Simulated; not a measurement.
# Calculations on CH6AlSi

### Relaxation

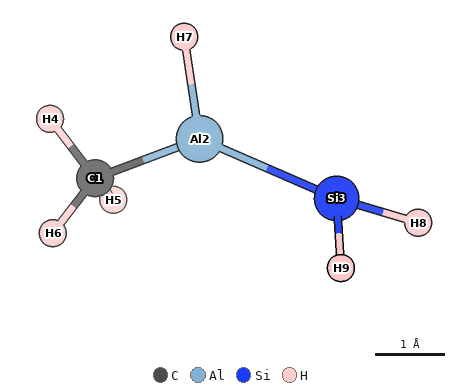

This is the input geometry for a relaxation of CH6AlSi (multiplicity 2). A ball-and-stick model, seen at a tilt.

The run was meant to prepare an end point of a later path (torsion) calculation, from a guessed geometry; whether the relaxed structure still is that end point isn't judged here.

All numbers below come from UKS B3LYP/6-31G*.

Input
```yaml
crystal:
  periodic: [false, false, false]
  atoms:
    - { symbol: C, position_ang: [-0.93814, 1.19193, -0.96093] }
    - { symbol: Al, position_ang: [0.55541, 0.06782, -0.22444] }
    - { symbol: Si, position_ang: [0.91984, -1.62474, 1.40917] }
    - { symbol: H, position_ang: [-0.50471, 1.81917, -1.75598] }
    - { symbol: H, position_ang: [-1.76605, 0.63687, -1.42389] }
    - { symbol: H, position_ang: [-1.40617, 1.88312, -0.24538] }
    - { symbol: H, position_ang: [1.87939, 0.44316, -0.98459] }
    - { symbol: H, position_ang: [0.40018, -3.0103, 1.31128] }
    - { symbol: H, position_ang: [0.86026, -1.40703, 2.87476] }
magnetization:
  spin_polarized: true
  initial_magnetization: 1
basis:
  gaussian: { orbitals: "6-31G*" }
hamiltonian:
  xc: b3lyp
relax:
  f_tol: 0.015
  max_steps: 40
```

Command:
```bash
dft run input.yaml --threads 1 --pin off --max-ram 2048MiB --backend cpu --events-out ev --progress --plain --runs-dir out
```

Question: Predict the outcome.

Answer: After 27 accepted moves (31 points after the start) the energy has fallen by 0.419 eV. The largest force component goes from 0.85 to 0.003 eV/Å. The line search rejected the trial steps at points 3, 15, 20, 22 of the run, counted from 0. The forces were under the threshold at step 19 (counted from 0), but the run went on from there. The atom that moves furthest after the best rigid fit is H9 (1.39 Å). Largest moves by element: H 1.39 Å, Al 0.40 Å, Si 0.31 Å, C 0.19 Å. Near-neighbour distances that change, for instance: C1–Al2 2.009 → 1.967 Å, Al2–H7 1.572 → 1.591 Å, Al2–Si3 2.380 → 2.396 Å, Si3–H8 1.483 → 1.491 Å. Among the angles between lasting bonds that change: C1–Al2–Si3 139.7° → 121.4°, C1–Al2–H7 108.4° → 122.3°, H8–Si3–H9 100.9° → 109.0°. Among other motions, groups turn about C1–Al2 by about 55°.

Step by step:

```tsv
step	E − E(0), eV	largest force component, eV/Å	note
0	0.0000	0.8461	
1	-0.1429	0.2041	
2	-0.1744	0.2115	
3	-0.1481	0.5610	rejected
4	-0.1926	0.0762	
5	-0.1972	0.0413	
6	-0.2034	0.0707	
7	-0.2087	0.1195	
8	-0.2226	0.3616	
9	-0.2410	0.5250	
10	-0.2938	0.3018	
11	-0.3346	0.2627	
12	-0.3694	0.2271	
13	-0.3919	0.1850	
14	-0.4111	0.0519	
16	-0.4143	0.0215	
17	-0.4153	0.1101	
18	-0.4164	0.0204	
19	-0.4168	0.0068	
20	-0.4032	0.5110	rejected
21	-0.4172	0.0084	
22	-0.4161	0.1489	rejected
23	-0.4176	0.0259	
24	-0.4179	0.0424	
25	-0.4181	0.0759	
27	-0.4185	0.0259	
28	-0.4187	0.0146	
29	-0.4188	0.0603	
30	-0.4190	0.0183	
31	-0.4190	0.0030
```

The structure at the end:

```xyz
9

C    -0.9133    1.0180   -1.0337
Al    0.6806    0.4083   -0.0558
Si    0.6297   -1.5585    1.3113
H    -0.6899    1.1395   -2.1020
H    -1.7667    0.3375   -0.9453
H    -1.2346    2.0031   -0.6687
H     2.0668    1.1873   -0.1197
H    -0.5525   -2.4422    1.5206
H     1.7800   -2.0930    2.0932
```

The end point in the same view:

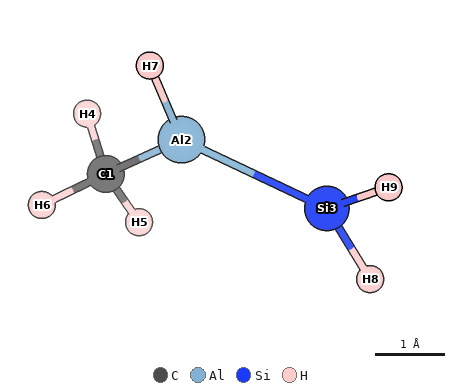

### Relaxation

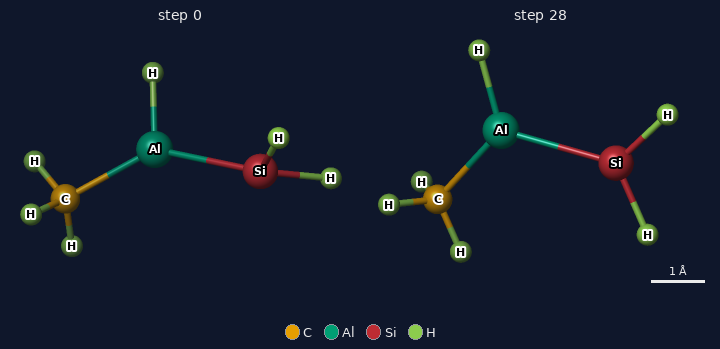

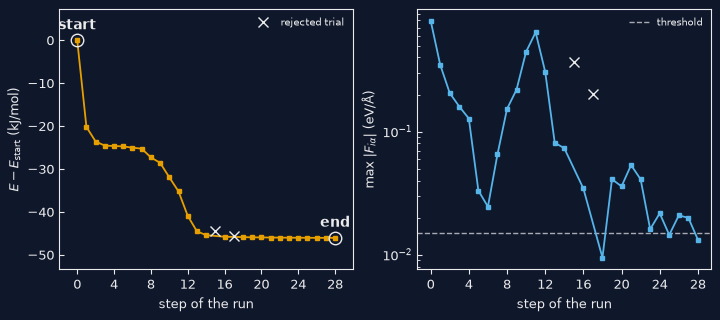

First and last geometry of a relaxation of CH₆AlSi (multiplicity 2), with the history of the run. Style: ball-and-stick. Shown at a tilt.

The run was meant to prepare an end point of a later path (torsion) calculation, from a guessed geometry; whether the relaxed structure still is that end point isn't judged here.

Method: UKS B3LYP/6-31G* in the program.

Input
```yaml
crystal:
  periodic: [false, false, false]
  atoms:
    - { symbol: C, position_ang: [-0.93814, 1.19193, -0.96093] }
    - { symbol: Al, position_ang: [0.55541, 0.06782, -0.22444] }
    - { symbol: Si, position_ang: [0.91984, -1.62474, 1.40917] }
    - { symbol: H, position_ang: [-0.50471, 1.81917, -1.75598] }
    - { symbol: H, position_ang: [-1.76605, 0.63687, -1.42389] }
    - { symbol: H, position_ang: [-1.40617, 1.88312, -0.24538] }
    - { symbol: H, position_ang: [1.87939, 0.44316, -0.98459] }
    - { symbol: H, position_ang: [1.69623, -1.43154, 2.65789] }
    - { symbol: H, position_ang: [1.2372, -3.03968, 1.09911] }
magnetization:
  spin_polarized: true
  initial_magnetization: 1
basis:
  gaussian: { orbitals: "6-31G*" }
hamiltonian:
  xc: b3lyp
relax:
  f_tol: 0.015
  max_steps: 40
```

Launched with:
```bash
dft run input.yaml --threads 1 --pin off --max-ram 2048MiB --backend cpu --events-out ev --progress --plain --runs-dir out
```

Read the history and describe the run.

It converged. The atom that moves furthest after the best rigid fit is H9 (1.39 Å). By element the largest moves are H 1.39 Å, Al 0.50 Å, Si 0.28 Å, C 0.25 Å. Among the contacts that change: C1–Al2 2.009 → 1.967 Å, Al2–H7 1.572 → 1.592 Å, Al2–Si3 2.380 → 2.396 Å, Si3–H8 1.483 → 1.490 Å. Among the angles between lasting bonds that change: C1–Al2–Si3 139.7° → 121.4°, C1–Al2–H7 108.4° → 122.2°, H8–Si3–H9 100.9° → 109.0°. Among other motions, groups turn about C1–Al2 by about 55°. After 26 accepted moves (28 points after the start) the energy has fallen by 46.0 kJ/mol. Largest force component: 0.8 eV/Å at the start, 0.013 eV/Å at the end. The line search rejected the trial steps at points 15, 17 of the run, counted from 0. The forces were under the threshold at step 18 (counted from 0), but the run went on from there. The run took 2.5 min on 1 thread of Intel(R) Xeon(R) Processor @ 2.70GHz (shared host), peak memory 0.18 GiB.

```csv
step,"E − E(0), kJ/mol","largest force component, eV/Å",note
0,0.00,0.7975,
1,-20.18,0.3490,
2,-23.58,0.2054,
3,-24.53,0.1597,
4,-24.62,0.1276,
5,-24.72,0.0331,
6,-25.01,0.0245,
7,-25.24,0.0653,
8,-27.28,0.1525,
9,-28.54,0.2194,
10,-31.92,0.4452,
11,-35.19,0.6406,
12,-40.89,0.3064,
13,-44.50,0.0811,
14,-45.39,0.0732,
15,-44.48,0.3684,rejected
16,-45.76,0.0345,
17,-45.56,0.2009,rejected
18,-45.85,0.0095,
19,-45.90,0.0410,
20,-45.92,0.0358,
21,-45.95,0.0534,
22,-45.97,0.0409,
23,-45.99,0.0161,
24,-46.00,0.0216,
25,-46.01,0.0145,
26,-46.02,0.0208,
27,-46.02,0.0199,
28,-46.03,0.0132,
```

### Path

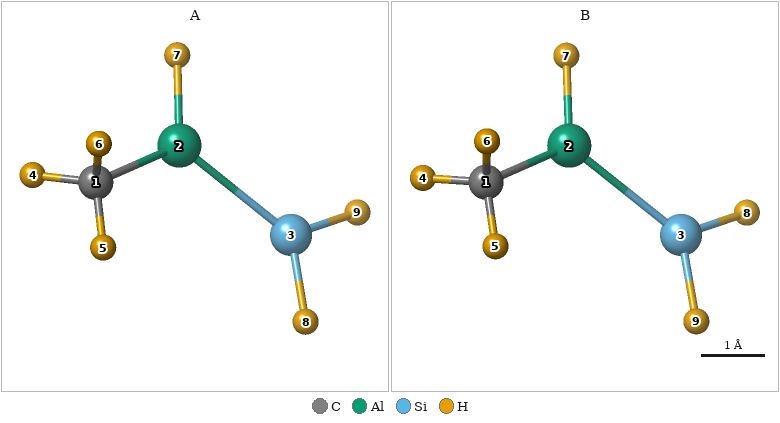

The two relaxed end points of a path for CH6AlSi (multiplicity 2). The picture is a ball-and-stick view, seen at a tilt.

All numbers below come from UKS B3LYP/6-31G*.

Settings: 7 movable images; climbing image; force threshold 0.03 eV/Å; iteration limit 51.

Start:
```xyz
9

C    -0.9153    1.0044   -1.0452
Al    0.6834    0.4013   -0.0710
Si    0.6300   -1.5367    1.3367
H    -0.7018    1.1021   -2.1179
H    -1.7734    0.3332   -0.9342
H    -1.2246    1.9995   -0.6973
H     2.0753    1.1668   -0.1648
H    -0.5573   -2.4057    1.5760
H     1.7837   -2.0649    2.1177
```

End:
```xyz
9

C    -0.9156    1.0044   -1.0450
Al    0.6796    0.4079   -0.0610
Si    0.6310   -1.5404    1.3329
H    -0.7050    1.0647   -2.1216
H    -1.7827    0.3489   -0.9097
H    -1.2085    2.0151   -0.7285
H     2.0666    1.1842   -0.1428
H     1.7859   -2.0658    2.1141
H    -0.5513   -2.4190    1.5617
```

> Predict the minimum-energy path and its barrier.

The two ends have the same energy, and the highest point, image 5, lies 21.4 kJ/mol above the start. The motion is a rotation about the Al2–Si3 bond by about 180°. No bond forms or breaks between the ends. Bond angles that change up to the highest image, for instance: Al2–Si3–H8 125.7° → 116.2°, Al2–Si3–H9 125.3° → 116.2°. The band converged in 23 iterations, with a climbing image at the top. At the top, the vibrational analysis gives one imaginary mode (184i cm⁻¹), as a transition state must have.

Energies of the converged images:

| image | path (Å) | E (kJ/mol) |
| --- | --- | --- |
| 0 | 0.00 | 0.0 |
| 1 | 0.62 | 0.2 |
| 2 | 1.25 | 3.3 |
| 3 | 1.87 | 10.9 |
| 4 | 2.49 | 18.3 |
| 5 | 3.11 | 21.4 |
| 6 | 3.95 | 16.2 |
| 7 | 4.78 | 5.4 |
| 8 | 5.62 | 0.0 |

The geometry at the top of the path:

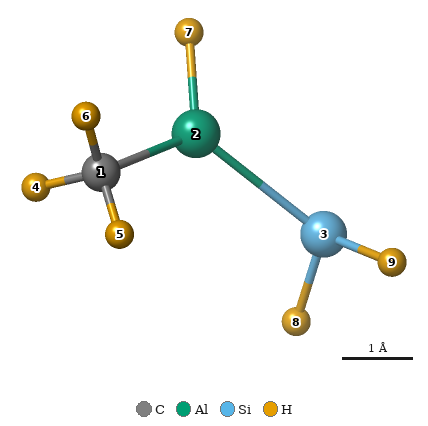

Cost: 14 min on 1 thread of Intel(R) Xeon(R) Processor @ 2.70GHz, with other jobs on the host, peak memory 0.18 GiB.
